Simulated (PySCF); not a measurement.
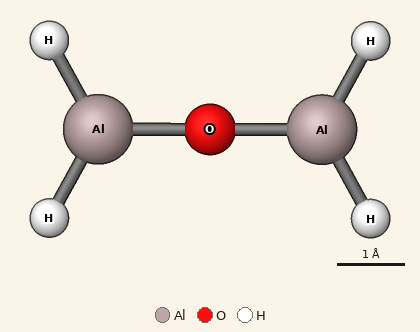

Figure 1. The structure as given in the input (ball-and-stick view, seen on its broad side). Sticks mark near contacts.

## Geometry relaxation, with input and output: Al2H4O

- system: Al2H4O
- method: RKS PBE0-D4/def2-TZVP, density fitting (PySCF 2.14.0)

The input:
```python
import json, numpy as np
from pyscf import gto, scf, dft, mp, cc
EV, BOHR = 27.211386245988, 0.529177210903
mol = gto.M(atom="""
Al -1.459900 0.304510 -0.789870
O 0.000300 -0.001290 0.000320
Al 1.460450 -0.306150 0.790540
H -1.571960 -0.019300 -2.283720
H -2.623350 0.895470 0.014030
H 1.570290 0.020400 2.284070
H 2.624180 -0.893630 -0.015380
""", basis="def2-tzvp", charge=0, spin=0, max_memory=4335, verbose=0)
def mean_field(mol, dm=None):
    mf = dft.RKS(mol, xc="pbe0").density_fit()
    mf.conv_tol = 1e-9; mf.grids.level = 4
    mf.kernel(dm0=dm)
    if not mf.converged: mf = mf.newton().run(mf.mo_coeff, mf.mo_occ)
    assert mf.converged
    return mf
def d4(mol):
    from pyscf.dispersion.dftd4 import DFTD4Dispersion
    real = gto.M(atom=[(mol.atom_pure_symbol(i), mol.atom_coord(i)) for i in range(7)], unit='B', charge=mol.charge, spin=None, basis='def2-svp', verbose=0)
    r = DFTD4Dispersion(real, xc="pbe0", atm=True).get_dispersion(grad=True); return r["energy"], r["gradient"]
def energy_and_gradient(mol, dm=None):
    mf = mean_field(mol, dm); e, g = d4(mol)
    return mf, (mf.e_tot + e) * EV, (mf.nuc_grad_method().kernel()[:7] + g) * EV / BOHR
out = {}
# rational-function steps on a BFGS-updated Hessian; the first Hessian (eV/A^2) comes from GFN2-xTB
H = np.load("h0.npy"); x = mol.atom_coords(unit="A").ravel(); dm = old = None; trust = 0.2; steps = []
for it in range(90):
    mol.set_geom_(x.reshape(-1, 3), unit="A"); mf, e, g = energy_and_gradient(mol, dm); g = g.ravel(); dm = mf.make_rdm1()
    print(f"relax step {it + 1}: E = {e:.6f} eV, largest force component {abs(g).max():.4f} eV/A", flush=True); steps.append([e, x.reshape(-1, 3).tolist(), (-g).reshape(-1, 3).tolist()])
    if abs(g).max() < 0.008: out['converged'] = True; break
    if old is not None:
        s, z = x - old[0], g - old[1]
        if s @ z > 1e-8: H = H + np.outer(z, z) / (s @ z) - np.outer(H @ s, H @ s) / (s @ H @ s)
        trust = max(0.03, trust / 2) if e > old[2] + 1e-4 else min(0.35, trust * 1.3)
    w, V = np.linalg.eigh(H); w = np.maximum(abs(w), 0.08); f = V.T @ g; M = np.diag(np.append(w, 0.0)); M[-1, :-1] = M[:-1, -1] = f
    dx = V @ (-f / (w - np.linalg.eigvalsh(M)[0])); big = np.linalg.norm(dx.reshape(-1, 3), axis=1).max(); dx *= min(1, trust / big)
    old = (x, g, e); x = x + dx
out.update(energy=e, forces=steps[-1][2], positions=steps[-1][1], steps=steps)
out['s2'] = mf.spin_square()[0]; out['nelec'] = mol.nelec
print(f"Total energy {out['energy']:.6f} eV, <S^2> {out['s2']:.4f}")
json.dump(out, open("out.json", "w"), default=float)
```

Launch command:
```bash
OMP_NUM_THREADS=2 python run.py
```

The program's output:
```
relax step 1: E = -15300.863852 eV, largest force component 0.7363 eV/A
relax step 2: E = -15300.934616 eV, largest force component 0.1347 eV/A
relax step 3: E = -15300.937467 eV, largest force component 0.0134 eV/A
relax step 4: E = -15300.937494 eV, largest force component 0.0009 eV/A
```

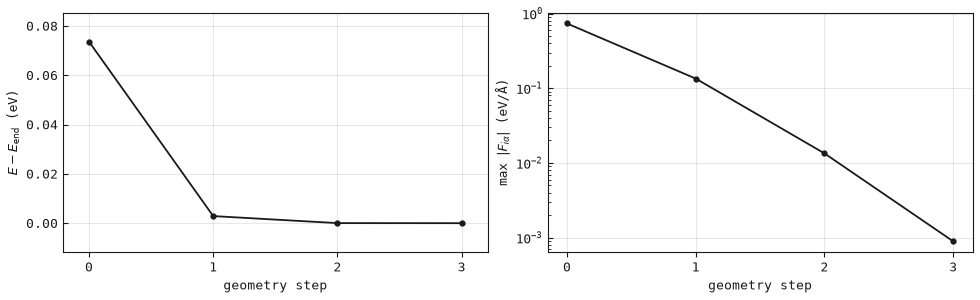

Figure 2. Progress of the relaxation, step by step (the first geometry is step 0 here and step 1 in the log).

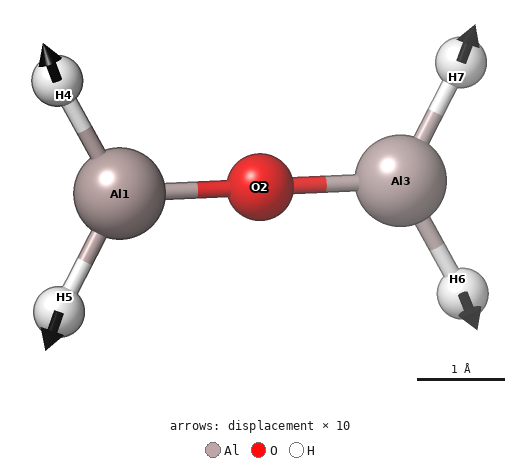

Figure 3. The starting structure with the displacements as black arrows, magnified 10 times (ball-and-stick view, seen at a tilt). The two geometries are laid on each other by the best rigid fit. The largest moves after the best rigid fit, 0.048 Å, are those of H4 and H5. Largest moves by element: H 0.048 Å, Al 0.006 Å, O 0.001 Å. Among the contacts that change: Al1–H4 1.533 → 1.583 Å, Al1–O2 1.688 → 1.682 Å. Over 3 geometry steps the energy falls by 0.074 eV. Largest force component: 0.74 eV/Å at the start, 0.00089 eV/Å at the end. (Atoms are counted from 1 in the order of the input.)

```
Total energy -15300.937494 eV, <S^2> 0.0000
```

Trajectory as extended XYZ (Å, eV, eV/Å), 4 frames, from step=1 to step=4:
```
7
Properties=species:S:1:pos:R:3:forces:R:3 step=1 energy=-15300.86385
Al   -1.4599    0.3045   -0.7899    0.7227  -0.1512   0.3922
O     0.0003   -0.0013    0.0003   -0.0077  -0.0010  -0.0039
Al    1.4605   -0.3061    0.7905   -0.7207   0.1578  -0.3903
H    -1.5720   -0.0193   -2.2837   -0.0404  -0.1647  -0.7363
H    -2.6233    0.8955    0.0140   -0.5644   0.2912   0.4084
H     1.5703    0.0204    2.2841    0.0437   0.1606   0.7347
H     2.6242   -0.8936   -0.0154    0.5668  -0.2926  -0.4048
7
Properties=species:S:1:pos:R:3:forces:R:3 step=2 energy=-15300.93462
Al   -1.4549    0.3034   -0.7871   -0.1296   0.0272  -0.0704
O    -0.0001   -0.0005   -0.0002    0.0030  -0.0003   0.0018
Al    1.4550   -0.3035    0.7871    0.1267  -0.0269   0.0687
H    -1.5708   -0.0336   -2.3395    0.0126   0.0282   0.1343
H    -2.6640    0.9174    0.0486    0.1062  -0.0532  -0.0700
H     1.5702    0.0329    2.3397   -0.0125  -0.0282  -0.1347
H     2.6646   -0.9162   -0.0487   -0.1063   0.0532   0.0702
7
Properties=species:S:1:pos:R:3:forces:R:3 step=3 energy=-15300.93747
Al   -1.4555    0.3033   -0.7873   -0.0134   0.0028  -0.0072
O     0.0000   -0.0005   -0.0002   -0.0002   0.0001  -0.0002
Al    1.4554   -0.3036    0.7872    0.0134  -0.0027   0.0072
H    -1.5690   -0.0326   -2.3306    0.0007   0.0028   0.0131
H    -2.6562    0.9138    0.0452    0.0100  -0.0052  -0.0073
H     1.5681    0.0315    2.3308   -0.0006  -0.0030  -0.0129
H     2.6571   -0.9122   -0.0453   -0.0099   0.0051   0.0073
7
Properties=species:S:1:pos:R:3:forces:R:3 step=4 energy=-15300.93749
Al   -1.4556    0.3033   -0.7873    0.0007  -0.0002   0.0003
O     0.0000   -0.0003   -0.0002    0.0002   0.0001   0.0002
Al    1.4556   -0.3035    0.7873   -0.0009   0.0001  -0.0005
H    -1.5693   -0.0329   -2.3296    0.0000  -0.0001  -0.0003
H    -2.6557    0.9136    0.0445   -0.0002   0.0001   0.0002
H     1.5681    0.0307    2.3300   -0.0001   0.0000   0.0002
H     2.6566   -0.9113   -0.0449    0.0002   0.0000  -0.0002
```

Summary:

```tsv
quantity	value
outcome	converged
total energy	−15300.9375 eV
largest force (length of the vector) at the end	0.001 eV/Å
hardware	2 threads of Oxide Virtual Turin-like, 27 GiB of memory available, shared host
wall time	36 s (CPU time 67 s)
peak memory	1.2 GiB
```
